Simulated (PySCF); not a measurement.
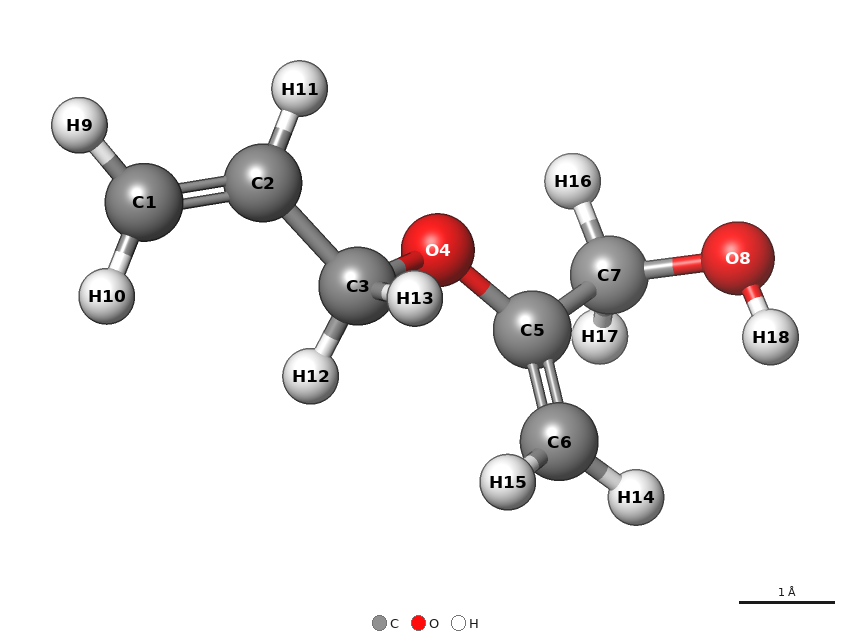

Atoms carry their numbers in the input. Geometry: an end point of a reaction path computed with GFN2-xTB.

What are the angles C1–C2–C3, C1–C2–H11, C2–C1–H9, C2–C3–H13, C3–C2–H11, O4–C3–H12, O4–C5–C6, O4–C5–C7, C5–C6–H15, C5–C7–H16, C7–O8–H18, O8–C7–H16?

```tsv
angle	degrees
C1–C2–C3	124.2
C1–C2–H11	121.5
C2–C1–H9	121.8
C2–C3–H13	109.5
C3–C2–H11	114.3
O4–C3–H12	110.4
O4–C5–C6	127.0
O4–C5–C7	111.0
C5–C6–H15	123.8
C5–C7–H16	108.8
C7–O8–H18	108.7
O8–C7–H16	106.3
```

Time and hardware: the PBE0/pcSseg-1 NMR shielding run behind this (18 atoms in its input) took 37 s on one thread of AMD EPYC 7R43, with a peak memory of 0.83 GiB. The host was shared with other jobs, which can slow a run.
